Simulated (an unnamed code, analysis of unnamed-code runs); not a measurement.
# V_O-V_O (F2 centre) in SiO2 (P3_121), charge 0

How does the lattice of SiO2 (P3_121) respond to V_O-V_O (F2 centre) at charge 0, and which states lie at the filling edge? The model is a cell of 72 host atoms with 2 O taken out.

Main program and level: unnamed code; plane-wave PAW DFT, LDA; relaxation and single points of a defect supercell.

## Step 1: Starting point

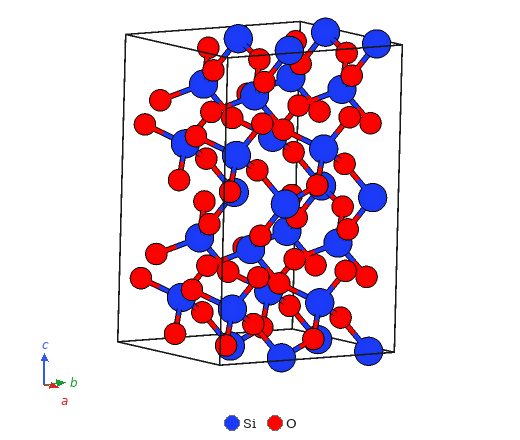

Start, viewed slightly off an axis; silicon blue, oxygen red. Some periodic images of atoms are drawn too.

The cell holds 70 atoms: 24 Si and 46 O. Cell: a = 9.736 Å, b = 9.736 Å, c = 10.733 Å, α = 90.0°, β = 90.0°, γ = 120.0°. It derives from SiO2 (space group P3_121). Nearest the centre at fractional (0.360, 0.360, 0.500): Si11 at 0.90 Å, O6 at 2.26 Å, O12 at 2.26 Å, Si26 at 2.88 Å, Si36 at 2.88 Å, O51 at 3.12 Å, O21 at 3.12 Å, O65 at 3.31 Å.

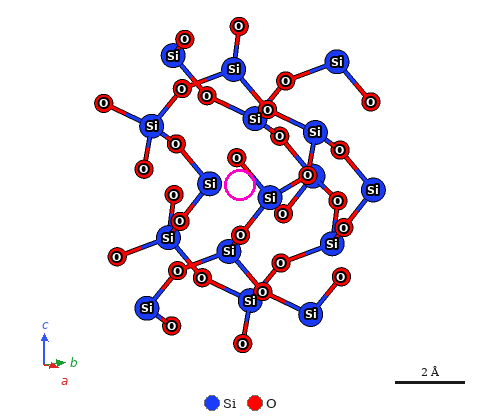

The atoms within 5 Å of the centre. A ring marks the centre wherever it is empty.

As a file:

```xyz
70
Lattice="9.7358 0.0000 0.0000 -4.8679 8.4314 0.0000 0.0000 0.0000 10.7330" Properties=species:S:1:pos:R:3 pbc="T T T"
Si    2.2631    0.0000    1.7888
Si   -1.1316    1.9599    3.5777
Si    1.3024    2.2558    0.0000
O     1.3305    1.1629    1.1859
O     3.1955    0.5708    2.9747
O     0.3419    1.7337    4.1806
O    -1.1034    3.0528    2.3918
O     0.7616    3.6449    0.6029
Si    2.2631    0.0000    7.1553
Si   -1.1316    1.9599    8.9441
Si    1.3024    2.2558    5.3665
O     1.3305    1.1629    6.5524
O     3.1955    0.5708    8.3412
O     2.7758    2.4820   10.1300
O     0.3419    1.7337    9.5471
O    -1.1034    3.0528    7.7582
Si   -0.1708    4.2157    1.7888
Si   -3.5655    6.1756    3.5777
Si   -1.1316    6.4715    0.0000
O    -1.1034    5.3786    1.1859
O     0.7616    4.7865    2.9747
O     0.3419    6.6977    4.7635
O    -2.0921    5.9494    4.1806
O    -3.5374    7.2685    2.3918
O    -1.6724    7.8606    0.6029
Si   -0.1708    4.2157    7.1553
Si   -3.5655    6.1756    8.9441
Si   -1.1316    6.4715    5.3665
O    -1.1034    5.3786    6.5524
O     0.7616    4.7865    8.3412
O     0.3419    6.6977   10.1300
O    -2.0921    5.9494    9.5471
O    -3.5374    7.2685    7.7582
O    -1.6724    7.8606    5.9694
Si    7.1310    0.0000    1.7888
Si    3.7363    1.9599    3.5777
Si    6.1703    2.2558    0.0000
O     6.1984    1.1629    1.1859
O     8.0634    0.5708    2.9747
O     7.6437    2.4820    4.7635
O     5.2097    1.7337    4.1806
O     3.7644    3.0528    2.3918
O     5.6295    3.6449    0.6029
Si    7.1310    0.0000    7.1553
Si    3.7363    1.9599    8.9441
Si    6.1703    2.2558    5.3665
O     6.1984    1.1629    6.5524
O     8.0634    0.5708    8.3412
O     7.6437    2.4820   10.1300
O     5.2097    1.7337    9.5471
O     3.7644    3.0528    7.7582
O     5.6295    3.6449    5.9694
Si    4.6971    4.2157    1.7888
Si    1.3024    6.1756    3.5777
Si    3.7363    6.4715    0.0000
O     3.7644    5.3786    1.1859
O     5.6295    4.7865    2.9747
O     5.2097    6.6977    4.7635
O     2.7758    5.9494    4.1806
O     1.3305    7.2685    2.3918
O     3.1955    7.8606    0.6029
Si    4.6971    4.2157    7.1553
Si    1.3024    6.1756    8.9441
Si    3.7363    6.4715    5.3665
O     3.7644    5.3786    6.5524
O     5.6295    4.7865    8.3412
O     5.2097    6.6977   10.1300
O     2.7758    5.9494    9.5471
O     1.3305    7.2685    7.7582
O     3.1955    7.8606    5.9694
```

Known beforehand: the electronic dielectric constant, (2.48, 2.48, 2.52), and the static one, (4.62, 4.62, 4.84), from a response run on this crystal (DFPT, PBEsol) at that run's own cell.

The cell's shortest repeat is 9.7 Å.

Spin is on, and the cell's moment is fixed at 2 μB.

## Step 2: Geometry, LDA

Random displacements of about 0.05 Å break the site symmetry at the start, so that the relaxation can reach a distorted minimum if there is one. Forces are taken at the zone centre alone. The moment is locked at 2 μB to get this spin state; other moments, where tried, are runs of their own.

Input file q0_M2.relax_smeared/input.yaml:

```yaml
crystal:
  lattice:
    - [4.86787855, 0.0, 0.0]
    - [-2.43393927, 4.21570649, 0.0]
    - [0.0, 0.0, 5.36648078]
  atoms:
    - { symbol: Si, position: [0.46491166, 0.0, 0.33333333] }
    - { symbol: Si, position: [0.0, 0.46491166, 0.66666667] }
    - { symbol: Si, position: [0.53508834, 0.53508834, 0.0] }
    - { symbol: O, position: [0.41124689, 0.27585145, 0.22098078] }
    - { symbol: O, position: [0.72414855, 0.13539543, 0.55431411] }
    - { symbol: O, position: [0.86460457, 0.58875311, 0.88764744] }
    - { symbol: O, position: [0.27585145, 0.41124689, 0.77901922] }
    - { symbol: O, position: [0.13539543, 0.72414855, 0.44568589] }
    - { symbol: O, position: [0.58875311, 0.86460457, 0.11235256] }
  supercell: [2, 2, 2]
  defects: [{ vacancy: 17 }, { vacancy: 5 }]
basis:
  ecutwfc: 420
  xc_grid: 2
hamiltonian:
  xc: lda
kpoints:
  mp_grid: { grid: [1, 1, 1] }
magnetization:
  spin_polarized: true
  initial_magnetization: 2
  spin_locking: { lock_magnetization: hard }
scf:
  occupations: { method: fermi_dirac, width: 0.01 }
  max_iter: 60
output:
  forces: true
  charged_corrections:
    epsilon: [2.48, 2.48, 2.52]
    static_epsilon: [4.62, 4.62, 4.84]
    defect_position: [0.360272, 0.360272, 0.5]
relax:
  f_tol: 0.01
  max_steps: 80
  random_displacement: { amplitude: 0.05, seed: 825 }
checkpoint:
  write: "../q0_M2.relax_smeared.run"
  compress: false
  write_wavefunctions: true
  write_every: 100000
```

Command:

```sh
dft run input.yaml --threads 4 --pin off --max-ram 14131MiB --backend cpu --events-out ev --progress --plain --runs-dir out
```

Numbers of over 12 decimals in the logs are rounded to 6 here.

Log:

```text
[... repeated set-up lines and file paths are left out, and long positions are rounded to six places ...]
Engine: dft, aarch64-unknown-linux-gnu
Pseudopotentials: kind: paw
Pseudopotential: Si, paw, valence charge 4, recommended cutoff 420 eV (normal), Si.paw
Pseudopotential: O, paw, valence charge 6, recommended cutoff 420 eV (normal), O.paw
Functional definition: SPW92
  exchange = slater_x
  correlation = pw_c
Crystal: 70 atoms, lattice volume = 881.028 Å³
Basis set: ecut = 420 eV, 17231 PW (Γ), exchange–correlation on 144×144×144 points (8 copies of the dense FFT grid, shifted against one another)
Bands: 257, of which v1, the nominal top of the filled ones, is band 186 counted from 1 (185 counted from 0)
Symmetry: 1 space group operations
k-points: 1
Non-local potential: Si, projectors of the file, l = 0: 2, l = 1: 2, l = 2: 2
Non-local potential: O, projectors of the file, l = 0: 2, l = 1: 2, l = 2: 1
PAW form: soft (Blöchl's): semilocal exchange-correlation on the pseudo side does not see the compensation charge
PAW frozen core: Si, regenerated for the run's functional, and the local potential with it (the file was generated under x = pbe(κ = 0.804, μ = 0.219515), c = pbe(β = 0.066725))
PAW frozen core: O, regenerated for the run's functional, and the local potential with it (the file was generated under x = pbe(κ = 0.804, μ = 0.219515), c = pbe(β = 0.066725))
PAW one-centre angular grid: Si, 110 points (default); XC on 64 Gauss nodes
PAW one-centre angular grid: O, 110 points (default); XC on 64 Gauss nodes
Initial density: superposition of atomic densities (chi_scale 0.1, normalization cell, long waves kept (reshape's long-wave potential 0.32 eV rms))
Starting moments: Σ|m| = 2 μB on 70 of 70 sites
Initial wavefunctions: pseudopotential atomic-orbital guess
Functional: x = slater, c = lda
SCF iter   1: F=—  HF=-40259.470048 eV  |F-HF|=—  |Δ(HF+E_count)|=         —  Δρ=6.22e-2 (↑6.03e-2 ↓6.22e-2)  dr2=1.18e2  dr2_m=3.10e-1  M=2.000 μB ∫|m|=2.065 μB  β_m=0.30  ethr=3.10e-3  ⟨swp⟩=6.0  Hψ=2301  notcnv=0  defer=48
preconditioner: auto → Resta (q_TF=auto, 2.363 Å⁻¹)  ε∞=3.2  [insulator: Δε(μ)=1.829 eV  Ē_g=14.086 eV  σ=0.010 eV  W_gap=1.00  n_scr=212 (ndim 8)  ℏωp=20.9 eV  f_vac=0.004  D(μ)=0.00/eV (n_scr^D=0)  ε∞_Penn≈3.2]
spin=Collinear: Resta preconditioning applied to the charge; magnetization (m = ρ↑ − ρ↓) channel mixes plain (no charge-response kernel on spin).
SCF iter   2: F=—  HF=-40230.274292 eV  |F-HF|=—  |Δ(HF+E_count)|=    2.92e1  Δρ=2.94e-2 (↑2.85e-2 ↓2.94e-2)  dr2=2.66e1  dr2_m=1.58e-1  M=2.000 μB ∫|m|=2.051 μB  β_m=0.42  ethr=3.10e-3  ⟨swp⟩=3.0  Hψ=980  notcnv=0  defer=132
SCF iter   3: F=—  HF=-40223.154790 eV  |F-HF|=—  |Δ(HF+E_count)|=    7.12e0  Δρ=1.25e-2 (↑1.25e-2 ↓1.24e-2)  dr2=2.77e0  dr2_m=2.93e-2  M=2.000 μB ∫|m|=2.061 μB  β_m=0.67  ethr=3.10e-3  ⟨swp⟩=2.5  Hψ=824  notcnv=0  defer=132
SCF iter   4: F=—  HF=-40222.530460 eV  |F-HF|=—  |Δ(HF+E_count)|=   6.24e-1  Δρ=1.31e-3 (↑1.31e-3 ↓1.27e-3)  dr2=5.43e-2  dr2_m=2.46e-4  M=2.000 μB ∫|m|=2.032 μB  β_m=0.71  ethr=7.44e-4  ⟨swp⟩=4.0  Hψ=871  notcnv=0  defer=134
SCF iter   5: F=—  HF=-40222.533591 eV  |F-HF|=—  |Δ(HF+E_count)|=   3.13e-3  Δρ=6.97e-4 (↑6.49e-4 ↓6.97e-4)  dr2=1.33e-2  dr2_m=6.29e-5  M=2.000 μB ∫|m|=2.030 μB  β_m=0.72  ethr=1.46e-5  ⟨swp⟩=3.0  Hψ=843  notcnv=0  defer=134
SCF iter   6: F=—  HF=-40222.534117 eV  |F-HF|=—  |Δ(HF+E_count)|=   5.26e-4  Δρ=2.55e-4 (↑2.55e-4 ↓2.51e-4)  dr2=1.65e-3  dr2_m=8.72e-6  M=2.000 μB ∫|m|=2.029 μB  β_m=0.75  ethr=3.57e-6  ⟨swp⟩=2.0  Hψ=716  notcnv=0  defer=134
SCF iter   7: F=—  HF=-40222.534622 eV  |F-HF|=—  |Δ(HF+E_count)|=   5.05e-4  Δρ=6.87e-5 (↑6.87e-5 ↓6.75e-5)  dr2=1.35e-4  dr2_m=2.87e-7  M=2.000 μB ∫|m|=2.029 μB  β_m=0.75  ethr=4.42e-7  ⟨swp⟩=2.0  Hψ=761  notcnv=0  defer=134
SCF iter   8: F=—  HF=-40222.534649 eV  |F-HF|=—  |Δ(HF+E_count)|=   2.73e-5  Δρ=3.05e-5 (↑3.03e-5 ↓3.05e-5)  dr2=2.56e-5  dr2_m=4.82e-8  M=2.000 μB ∫|m|=2.029 μB  β_m=0.70  ethr=3.62e-8  ⟨swp⟩=2.5  Hψ=752  notcnv=0  defer=134
SCF iter   9: F=-40222.534652 eV  HF=-40222.534651 eV  |F-HF|=5.23e-7  |Δ(HF+E_count)|=   1.63e-6  Δρ=5.79e-6 (↑5.75e-6 ↓5.79e-6)  dr2=1.19e-6  dr2_m=3.76e-9  M=2.000 μB ∫|m|=2.029 μB  ethr=6.72e-10  ⟨swp⟩=2.0  Hψ=1632  notcnv=0
SCF 1 converged in 9 iterations: F = -40222.534652 eV  dr2 = 1.19e-6
  greatest PAW one-centre occupation: 0.868 electrons in one spin orbital (limit 2), on the O atom at site 5 (counted from 0), in its partial waves of l = 0
relax step   1: F+E_penalty+E_count = -40222.53465151 eV  Δ(F+E_penalty+E_count) = +0.000e0 eV  max|allowed force component| = 4.849e0 eV/Å  Δτ_max = 0.0000 Å  (9 SCF iters, dr2 threshold 2.50e-6 eV, accepted)
[... the SCF cycles and remarks between the steps are left out from here to the last step ...]
relax step   2: F+E_penalty+E_count = -40224.44536510 eV  Δ(F+E_penalty+E_count) = -1.911e0 eV  max|allowed force component| = 2.844e0 eV/Å  Δτ_max = 0.1416 Å  (6 SCF iters, dr2 threshold 1.00e-4 eV, accepted)
relax step   3: F+E_penalty+E_count = -40225.77854402 eV  Δ(F+E_penalty+E_count) = -1.333e0 eV  max|allowed force component| = 8.183e-1 eV/Å  Δτ_max = 0.1937 Å  (6 SCF iters, dr2 threshold 1.00e-4 eV, accepted)
relax step   4: F+E_penalty+E_count = -40226.07553890 eV  Δ(F+E_penalty+E_count) = -2.970e-1 eV  max|allowed force component| = 4.166e-1 eV/Å  Δτ_max = 0.2000 Å  (6 SCF iters, dr2 threshold 5.55e-5 eV, accepted)
relax step   5: F+E_penalty+E_count = -40226.16379915 eV  Δ(F+E_penalty+E_count) = -8.826e-2 eV  max|allowed force component| = 3.503e-1 eV/Å  Δτ_max = 0.2000 Å  (7 SCF iters, dr2 threshold 1.44e-5 eV, accepted)
relax step   6: F+E_penalty+E_count = -40226.17979547 eV  Δ(F+E_penalty+E_count) = -1.600e-2 eV  max|allowed force component| = 2.222e-1 eV/Å  Δτ_max = 0.0580 Å  (6 SCF iters, dr2 threshold 3.18e-5 eV, accepted)
relax step   7: F+E_penalty+E_count = -40226.18296542 eV  Δ(F+E_penalty+E_count) = -3.170e-3 eV  max|allowed force component| = 1.078e-1 eV/Å  Δτ_max = 0.0254 Å  (5 SCF iters, dr2 threshold 1.99e-5 eV, accepted)
relax step   8: F+E_penalty+E_count = -40226.18456555 eV  Δ(F+E_penalty+E_count) = -1.600e-3 eV  max|allowed force component| = 1.403e-2 eV/Å  Δτ_max = 0.0117 Å  (5 SCF iters, dr2 threshold 2.73e-6 eV, accepted)
SCF iter   1: F=—  HF=-40226.184459 eV  |F-HF|=—  |Δ(HF+E_count)|=         —  Δρ=9.60e-5 (↑9.40e-5 ↓9.60e-5)  dr2=2.04e-4  dr2_m=2.54e-6  M=2.000 μB ∫|m|=2.028 μB  β_m=0.30  ethr=5.63e-7  ⟨swp⟩=4.0  Hψ=1218  notcnv=0  defer=134
SCF iter   2: F=—  HF=-40226.184421 eV  |F-HF|=—  |Δ(HF+E_count)|=   3.75e-5  Δρ=6.88e-5 (↑6.76e-5 ↓6.88e-5)  dr2=1.06e-4  dr2_m=1.36e-6  M=2.000 μB ∫|m|=2.028 μB  β_m=0.65  ethr=5.48e-8  ⟨swp⟩=1.0  Hψ=592  notcnv=0  defer=134
SCF iter   3: F=—  HF=-40226.184383 eV  |F-HF|=—  |Δ(HF+E_count)|=   3.75e-5  Δρ=1.40e-5 (↑1.40e-5 ↓1.37e-5)  dr2=4.03e-6  dr2_m=7.60e-9  M=2.000 μB ∫|m|=2.028 μB  β_m=0.58  ethr=2.85e-8  ⟨swp⟩=2.0  Hψ=666  notcnv=0  defer=134
SCF iter   4: F=—  HF=-40226.184632 eV  |F-HF|=—  |Δ(HF+E_count)|=   2.49e-4  Δρ=5.44e-6 (↑5.44e-6 ↓5.12e-6)  dr2=5.00e-7  dr2_m=3.78e-9  M=2.000 μB ∫|m|=2.028 μB  β_m=0.79  ethr=1.08e-9  ⟨swp⟩=2.0  Hψ=746  notcnv=0  defer=134
SCF iter   5: F=—  HF=-40226.184632 eV  |F-HF|=—  |Δ(HF+E_count)|=   2.32e-8  Δρ=2.19e-6 (↑2.19e-6 ↓2.16e-6)  dr2=1.09e-7  dr2_m=1.06e-10  M=2.000 μB ∫|m|=2.028 μB  β_m=0.71  ethr=2.69e-11  ⟨swp⟩=4.0  Hψ=1538  notcnv=0
SCF iter   6: F=-40226.184632 eV  HF=-40226.184632 eV  |F-HF|=5.31e-9  |Δ(HF+E_count)|=   4.03e-8  Δρ=6.43e-7 (↑6.43e-7 ↓6.24e-7)  dr2=1.02e-8  dr2_m=2.78e-11  M=2.000 μB ∫|m|=2.028 μB  ethr=2.69e-11  ⟨swp⟩=3.0  Hψ=1204  notcnv=0
SCF 9 converged in 6 iterations: F = -40226.184632 eV  dr2 = 1.02e-8
relax step   9: F+E_penalty+E_count = -40226.18463239 eV  Δ(F+E_penalty+E_count) = -6.685e-5 eV  max|allowed force component| = 4.278e-3 eV/Å  Δτ_max = 0.0035 Å  (6 SCF iters, accepted)
NSCF: frozen V_eff on 1 k-points
the band table was solved once a step of the walk had ended and its energy, with any forces and stress, was formed, with the checks that follow a solve (2450 applications of the Hamiltonian). They found nothing against the state; [...]
SCF converged after 6 iterations
Stability checked in part: among states of this total moment the steps that led to this state did not find it unstable. No probe was made; neither looks for a lower state of another moment (fixed_total_moment; see scf.lower_state_search)
Magnetization: 2.0000 μB (187.0000 up, 185.0000 down)
Absolute magnetization: 2.0312 μB (∫|ρ↑−ρ↓|, with the PAW one-centre terms)
Spin contamination: 0.0024 ħ² per cell (⟨S²⟩ above its minimum at these occupations)
Per-site moments (μB) at R_I (Å): [(0.000372324, 0.663367), (0.000879716, 0.662935), (-1.578898628730214e-6, 0.662606), [... 67 left out ...]
Free energy (F): -40226.184632 eV
Harris-Foulkes:  -40226.184632 eV  (|F-HF|=5.31e-9)
Internal energy: -40226.184632 eV  (E = F + TS)
E sigma→0 (E₀):  -40226.184632 eV
Fermi energy:    5.941665 (↑ 7.281079, ↓ 4.117569) eV
--- Per-component energies (eV) ---
  E_band       = -1634.134341
  E_kinetic    = 9252.785782
  E_local      = -22940.611098  (includes V_loc(G=0)·N_el)
  E_nonlocal   = 2915.767276
  E_hartree    = 8210.237703
  E_xc         = -4674.162313
  E_vxc        = -5453.062083  (∫ρ·V_xc dr)
  E_paw        = -18494.446910  (= ΣΔE_a)
  E_vpaw       = -1829.611463  (= ΣTr[D̂ρ^β])
  E_aug_tail   = 0.121802  (compensation charges beyond the density's cutoff)
  E_ewald      = -14502.359200
  E_core_change = 6.482326  (= ΣΔE_core)
  E_smearing   = -0.000000  (= −TS)
  E_closure    = -0.000000  (closes the sum)
  Σ components = -40226.184632   (vs F -40226.184632, Δ=0.00e0)
--- Forces (eV/Å), atoms counted from 1 ---
  atom   1  Si     0.00023431     0.00123130    -0.00060126
  atom   2  Si    -0.00042683     0.00020469     0.00012728
  [... 3 atoms left out ...]
  atom   6  O      0.00089663     0.00047434     0.00070836
  [... 4 atoms left out ...]
  atom  11  Si     0.00427768     0.00102380    -0.00150550
  atom  12  O     -0.00081221     0.00068372     0.00012236
  [... 8 atoms left out ...]
  atom  21  O      0.00044022    -0.00056843     0.00060937
  [... 4 atoms left out ...]
  atom  26  Si    -0.00077396     0.00073097    -0.00014348
  [... 9 atoms left out ...]
  atom  36  Si    -0.00120858     0.00028049     0.00258446
  [... 14 atoms left out ...]
  atom  51  O      0.00075433    -0.00038726    -0.00126063
  [... 7 atoms left out ...]
  atom  59  O     -0.00084556    -0.00083669    -0.00103591
  [... 5 atoms left out ...]
  atom  65  O     -0.00007262    -0.00005531     0.00032458
  [... 5 atoms left out ...]
  max |Σ_I F_I| component: 1.22e-5 eV/Å
--- Band table (eV) ---
  k-point 0 ↑: bands = ["-16.9009", "-16.4600", "-16.4388", "-16.4111", [... 249 left out ...] "13.7937", "13.8833", "13.9078", "13.9197"]
  k-point 0 ↓: bands = ["-16.8934", "-16.4556", "-16.4350", "-16.4052", [... 249 left out ...] "13.8159", "13.9159", "13.9271", "13.9536"]
--- Relaxed structure (9 steps of the walk, 9 accepted, 0 SCFs on fresh bases) ---
  F+E_penalty+E_count = -40226.18463239 eV   max|allowed force component| = 4.278e-3 eV/Å
  atoms:
    - { symbol: Si, position: [0.230000, -0.004816, 0.161159] }
    - { symbol: Si, position: [0.003441, 0.238466, 0.333979] }
    [... 3 atoms left out ...]
    - { symbol: O, position: [0.151454, 0.230321, 0.391846] }
    [... 4 atoms left out ...]
    - { symbol: Si, position: [0.311167, 0.273332, 0.472660] }
    - { symbol: O, position: [0.240267, 0.156072, 0.595422] }
    [... 8 atoms left out ...]
    - { symbol: O, position: [0.363295, 0.568595, 0.273227] }
    [... 4 atoms left out ...]
    - { symbol: Si, position: [0.220206, 0.493034, 0.671392] }
    [... 9 atoms left out ...]
    - { symbol: Si, position: [0.476626, 0.223362, 0.338305] }
    [... 14 atoms left out ...]
    - { symbol: O, position: [0.574886, 0.368150, 0.728230] }
    [... 7 atoms left out ...]
    - { symbol: O, position: [0.638220, 0.702365, 0.390970] }
    [... 5 atoms left out ...]
    - { symbol: O, position: [0.707007, 0.640424, 0.610501] }
    [... 5 atoms left out ...]
```

Elapsed: 80 s, on 4 threads of Arm Neoverse V1, shared host; peak memory 1.5 GiB; 5.1 min of CPU time.

Step by step:

```tsv
step	energy less that of the first step (eV)	largest force component (eV/Å)
1	0.0000	4.8492
2	-1.9107	2.8439
3	-3.2439	0.8183
4	-3.5409	0.4166
5	-3.6291	0.3503
6	-3.6451	0.2222
7	-3.6483	0.1078
8	-3.6499	0.0140
9	-3.6500	0.0043
```

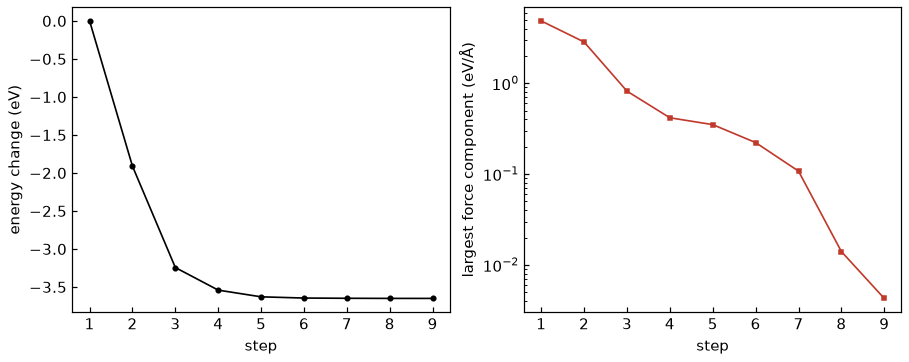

Energy and largest force along the relaxation.

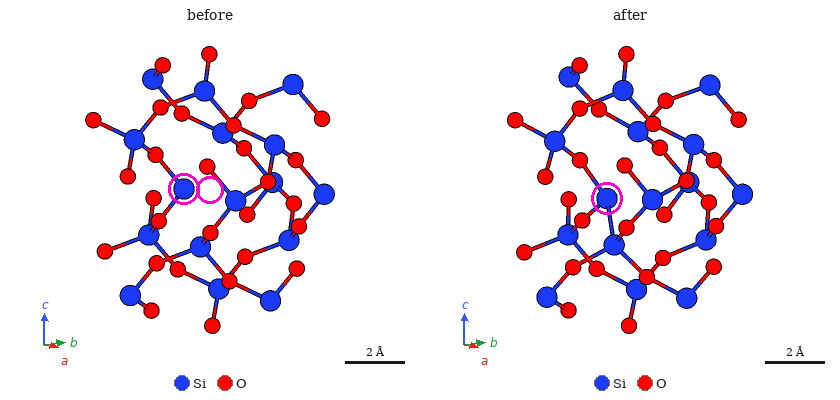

Before and after: the atoms that start within 5 Å of the centre. Si11, which moves most, is ringed if it is among them. A ring with no atom in it marks the empty centre.

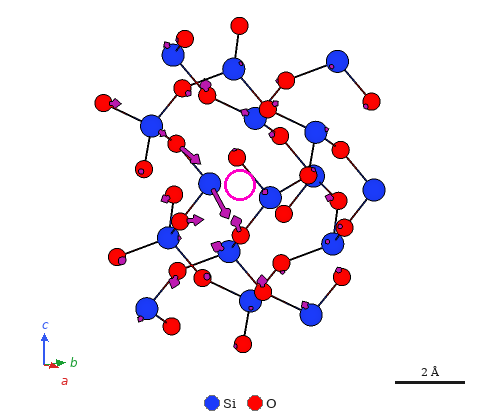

Displacements in the relaxation from the typed sites near the centre, exaggerated, the mean shift taken out; the longest in the cell stands for 0.50 Å. A ring marks the centre wherever it is empty.

The atoms that moved most (Å, from the sites as typed, ahead of the random displacement, the mean shift of all atoms taken out):

```tsv
atom	dx	dy	dz	length
Si11	0.401	0.045	-0.301	0.504
O12	0.254	0.149	-0.169	0.339
O41	-0.208	0.014	0.159	0.262
O6	0.016	0.204	0.017	0.205
Si36	-0.178	-0.081	0.046	0.201
O16	-0.148	0.030	0.128	0.198
O5	0.104	-0.086	-0.137	0.192
O42	-0.116	0.029	0.127	0.175
```

The largest force component ends at 0.0043 eV/Å, within the tolerance of 0.01 eV/Å. The energy fell by 3.65 eV, counted from the randomly displaced start.

The atoms nearest to the centre after the run:

```tsv
atom	distance (Å)
Si11	0.791
O12	2.011
O6	2.123
Si36	2.753
Si26	2.946
O21	3.159
O51	3.196
O59	3.282
O65	3.322
```

Among the atoms that came to bonding distance: Si36–Si11 2.39 Å (from 3.04).

[end of part 1 of 2]

[Logs are printed without paths, hosts, clocks, repeated set-up lines and the standing remarks that a program may print on its own settings, such as how far it seeks lower states.]

[Hosts, paths, dates, database ids (printed as entryN), source tags and the programs' standing remarks are cut or masked in the printed files.]

[A defect's name tells the site on which it was built; relaxed atoms can leave that site.]

[For some hosts the program warned that the k-mesh of the response run may be too coarse for force constants and the static dielectric constant; such warnings are not shown here.]
